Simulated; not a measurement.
## Single-point calculation of GdMn

System: GdMn (Pm-3m, 2 atoms in the cell).
Method: DFT, r2SCAN, plane waves, PAW.

The structure was built on a prototype by a generator; it need not be a known phase. The run did not end well. Figures and captions count atoms from 1; the log counts them from 0 in places.

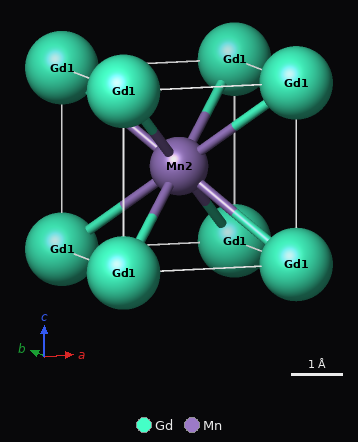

*The input geometry (ball-and-stick view of the cell of the calculation, seen slightly off an axis; atoms are numbered from 1 in the order of the input). An atom can appear more than once, as a periodic image.*

Near neighbours in the periodic cell (some may lie outside the picture): Gd has 8 Mn at 3.15 Å; Mn has 8 Gd at 3.15 Å.

Input:
```yaml
crystal:
  lattice:
    - [3.6371248547, 0.0, 0.0]
    - [0.0, 3.6371248547, 0.0]
    - [0.0, 0.0, 3.6371248547]
  atoms:
    - { symbol: Gd, position: [0.0, 0.0, 0.0], spin: 7.0 }
    - { symbol: Mn, position: [0.5, 0.5, 0.5], spin: -3.5 }
  symmetry: { detect: false }
basis:
  ecutwfc: 500
  ecutrho_ratio: 4
kpoints:
  mp_grid: { grid: [10, 10, 10] }
hamiltonian:
  xc: r2scan
scf:
  occupations: { method: cold, width: 0.005 }
output:
  forces: true
  stress: true
  write_density: true
  write_potential: true
  elf: true
  volumetric_format: npy
magnetization:
  spin_polarized: true
```

Machine: 2 threads of Intel Xeon (Granite Rapids), 32 GiB of memory available, shared host.

Run as:
```bash
dft run input.yaml --threads 2 --pin off --max-ram 2662MiB --backend cpu --events-out ev --progress --plain --runs-dir out
```

Output:
```
Engine: dft, x86_64-unknown-linux-gnu
Pseudopotentials: kind: paw
Pseudopotential: Gd, paw, valence charge 18, recommended cutoff 500 eV (meta_gga), Gd.paw
Pseudopotential: Mn, paw, valence charge 15, recommended cutoff 500 eV (meta_gga), Mn.paw
Functional definition: r2SCAN
  parameter k0 = 0.174
  parameter k1 = 0.065
  parameter a1 = 4.9479
  exchange = r2scan_x(k0 = k0, k1 = k1, a1 = a1)
  correlation = r2scan_c
Crystal: 2 atoms, lattice volume = 48.114 Å³
Basis set: ecut = 500 eV, 1213 PW (Γ), exchange–correlation on 108×108×108 points (64 copies of the dense FFT grid, shifted against one another)
Bands: 27, of which v1, the nominal top of the filled ones, is band 17 counted from 1 (16 counted from 0)
Symmetry: 1 space group operations
k-points: 504 of 1000 (time reversal used)
Non-local potential: Gd, projectors of the file, l = 0: 3, l = 1: 2, l = 2: 2, l = 3: 3
Non-local potential: Mn, projectors of the file, l = 0: 3, l = 1: 2, l = 2: 3, l = 3: 1
PAW form: soft (Blöchl's): semilocal exchange-correlation on the pseudo side does not see the compensation charge
PAW frozen core: Gd, regenerated for the run's functional (the file was generated under x = pbe(κ = 0.804, μ = 0.2195149727645171), c = pbe(β = 0.06672455060314922))
PAW frozen core: Mn, regenerated for the run's functional (the file was generated under x = pbe(κ = 0.804, μ = 0.2195149727645171), c = pbe(β = 0.06672455060314922))
PAW one-centre angular grid: Gd, 2702 points (default); XC on 224 Gauss nodes
PAW one-centre angular grid: Mn, 590 points (default); XC on 160 Gauss nodes
Initial density: superposition of atomic densities (chi_scale 0.1, normalization cell)
Starting moments: Σ|m| = 10.5 μB on 2 of 2 sites
Initial wavefunctions: pseudopotential atomic-orbital guess
Functional: x = r2scan, c = r2scan; τ floored in thin density (d = 2e-4 eV/Å³)
iter 1 solved again at ethr=1.79e-3 eV; its pass at ethr=3.10e-3 eV (dr2=5.92e-1 eV) is discarded
SCF iter   1: F=—  HF=-13248.876654 eV  |F-HF|=—  |Δ(HF+E_count)|=         —  Δρ=5.10e-2 (↑3.18e-2 ↓5.10e-2)  dr2=5.91e-1  dr2_τ=1.96e-2  dr2_m=6.68e-1  M=3.510 μB ∫|m|=11.186 μB  β_m=1.00  ethr=1.79e-3  ⟨swp⟩=2.9  Hψ=152186  notcnv=0
Mixer restart at iter 1: flushing history
preconditioner: auto → Kerker (q_TF=auto, 2.562 Å⁻¹)  [metal: Δε(μ)=0.003 eV  Ē_g=10.728 eV  σ=0.005 eV  W_gap=0.37  n_scr=18 (ndim 8)  ℏωp=25.7 eV  f_vac=0.000  D(μ)=6.84/eV (n_scr^D=92)]
spin=Collinear: Kerker preconditioning applied to the charge; magnetization (m = ρ↑ − ρ↓) channel mixes plain (no charge-response kernel on spin).
SCF iter   2: F=—  HF=-13249.319632 eV  |F-HF|=—  |Δ(HF+E_count)|=   4.43e-1  Δρ=1.91e-2 (↑1.35e-2 ↓1.91e-2)  dr2=5.31e-1  dr2_τ=3.06e-3  dr2_m=1.85e-2  M=3.550 μB ∫|m|=11.418 μB  β_m=1.00  ethr=1.79e-3  ⟨swp⟩=2.7  Hψ=58493  notcnv=0  defer=2376  κ⁻¹=1.0e0(r=1)
preconditioner: auto → Resta (q_TF=auto, 2.562 Å⁻¹)  ε∞=6.6  [insulator: Δε(μ)=0.013 eV  Ē_g=10.856 eV  σ=0.005 eV  W_gap=0.88  n_scr=18 (ndim 8)  ℏωp=25.7 eV  f_vac=0.000  D(μ)=0.83/eV (n_scr^D=6)  ε∞_Penn≈6.6]
spin=Collinear: Resta preconditioning applied to the charge; magnetization (m = ρ↑ − ρ↓) channel mixes plain (no charge-response kernel on spin).
SCF iter   3: F=—  HF=-13249.714508 eV  |F-HF|=—  |Δ(HF+E_count)|=   3.95e-1  Δρ=1.47e-2 (↑9.72e-3 ↓1.47e-2)  dr2=3.45e-1  dr2_τ=6.42e-4  dr2_m=6.19e-3  M=3.574 μB ∫|m|=11.585 μB  β_m=1.00  ethr=1.61e-3  ⟨swp⟩=2.0  Hψ=43155  notcnv=0  defer=2657  κ⁻¹=5.0e-2(r=2)
SCF iter   4: F=—  HF=-13250.183717 eV  |F-HF|=—  |Δ(HF+E_count)|=   4.69e-1  Δρ=5.62e-3 (↑3.86e-3 ↓5.62e-3)  dr2=3.87e-3  dr2_τ=4.78e-4  dr2_m=7.62e-3  M=3.674 μB ∫|m|=11.981 μB  β_m=1.00  ethr=1.04e-3  ⟨swp⟩=2.9  Hψ=57229  notcnv=0  defer=2762  κ⁻¹=1.3e-2(r=3)
SCF iter   5: F=—  HF=-13250.219403 eV  |F-HF|=—  |Δ(HF+E_count)|=         —  Δρ=3.53e-3 (↑3.53e-3 ↓1.91e-3)  dr2=3.96e-3  dr2_τ=1.72e-4  dr2_m=1.60e-3  M=3.655 μB ∫|m|=12.004 μB  β_m=1.00  ethr=1.17e-5  ⟨swp⟩=3.1  Hψ=66708  notcnv=0  defer=2731
Mixer restart at iter 5: flushing history
SCF iter   6: F=—  HF=-13250.228645 eV  |F-HF|=—  |Δ(HF+E_count)|=   9.24e-3  Δρ=2.23e-3 (↑2.23e-3 ↓1.38e-3)  dr2=3.22e-3  dr2_τ=6.50e-5  dr2_m=2.85e-4  M=3.652 μB ∫|m|=12.026 μB  β_m=1.00  ethr=1.17e-5  ⟨swp⟩=2.3  Hψ=46611  notcnv=0  defer=2731  κ⁻¹=1.0e0(r=1)
SCF iter   7: F=—  HF=-13250.237987 eV  |F-HF|=—  |Δ(HF+E_count)|=   9.34e-3  Δρ=1.38e-3 (↑1.38e-3 ↓9.78e-4)  dr2=2.59e-3  dr2_τ=1.48e-5  dr2_m=5.94e-5  M=3.650 μB ∫|m|=12.052 μB  β_m=1.00  ethr=9.76e-6  ⟨swp⟩=2.4  Hψ=49461  notcnv=0  defer=2725  κ⁻¹=7.8e-2(r=2)
SCF iter   8: F=—  HF=-13250.242234 eV  |F-HF|=—  |Δ(HF+E_count)|=   4.25e-3  Δρ=8.76e-4 (↑8.76e-4 ↓6.89e-4)  dr2=1.70e-3  dr2_τ=3.97e-6  dr2_m=1.89e-5  M=3.650 μB ∫|m|=12.065 μB  β_m=1.00  ethr=7.86e-6  ⟨swp⟩=2.0  Hψ=46240  notcnv=0  defer=2737  κ⁻¹=3.6e-2(r=3)
SCF iter   9: F=—  HF=-13250.243863 eV  |F-HF|=—  |Δ(HF+E_count)|=   1.63e-3  Δρ=3.15e-4 (↑2.58e-4 ↓3.15e-4)  dr2=9.38e-5  dr2_τ=2.73e-6  dr2_m=1.74e-5  M=3.650 μB ∫|m|=12.071 μB  β_m=1.00  ethr=5.14e-6  ⟨swp⟩=2.5  Hψ=52763  notcnv=0  defer=2737  κ⁻¹=5.7e-3(r=4)
```

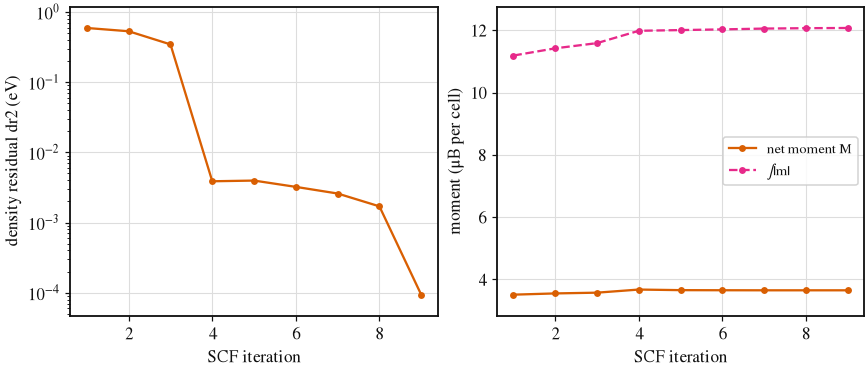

*Convergence of the self-consistent field: density residual dr2 and magnetic moment against the SCF iteration.*

The run ended after 9 iterations. The net moment goes from 3.5 to 3.6 μB per cell.

```
Error: SIGTERM received: cancelled by the caller after 9 completed SCF iterations
```

Outcome:

| quantity | value |
| --- | --- |
| outcome | stopped at the time limit |
| space group (tolerance 0.01 Å) | Pm-3m (221) |
| wall time | 64 s (CPU time 2.1 min) |
| peak memory | 1.7 GiB |

Diagnosis:

Settings chosen away from the usual ones: crystal.symmetry = {"detect": false}, scf.occupations.method = "cold", scf.occupations.width = 0.005. The run was cut off by its time limit, so the output is incomplete. The program warns: cancelled by the caller after 9 completed SCF iterations.
